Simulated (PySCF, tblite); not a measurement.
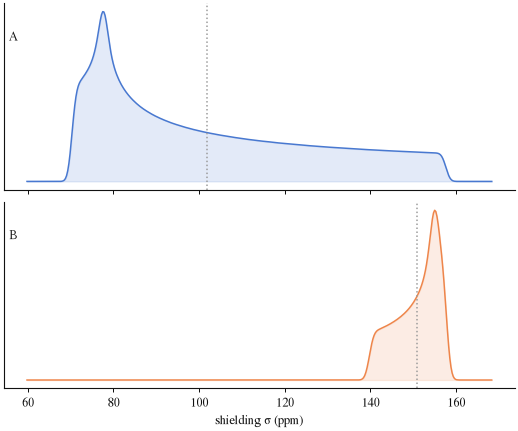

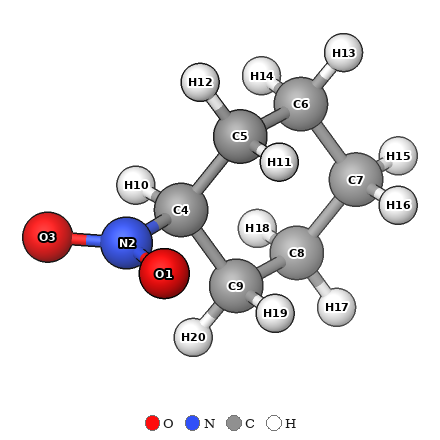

Static powder patterns (¹³C) from GIAO shielding tensors of C₆H₁₁NO₂, SMILES O=[N+]([O-])C1CCCCC1, PBE0/pcSseg-1 with PySCF, at a GFN2-xTB geometry (a minimum by its frequencies); absolute shielding, one fixed geometry of the isolated molecule without any motion, no dipolar terms. The dotted line is the isotropic value; skew is 3(σiso − σ22)/span.

### The panels belong to C4 and C9. Which is which?

panel A: C4, σ11, σ22, σ33 = 70, 78, 158 ppm, isotropic 102, span 87 ppm, skew 0.83; panel B: C9, σ11, σ22, σ33 = 140, 155, 158 ppm, isotropic 151, span 18 ppm, skew −0.68.

Caveats: the tight-binding geometry is rougher than a DFT one and adds to the error; one conformer of a flexible molecule.

Time and hardware: one of the runs behind this, the PBE0/pcSseg-1 NMR shielding run (20 atoms in its input), took 33 s of wall time on one thread (processor not recorded).
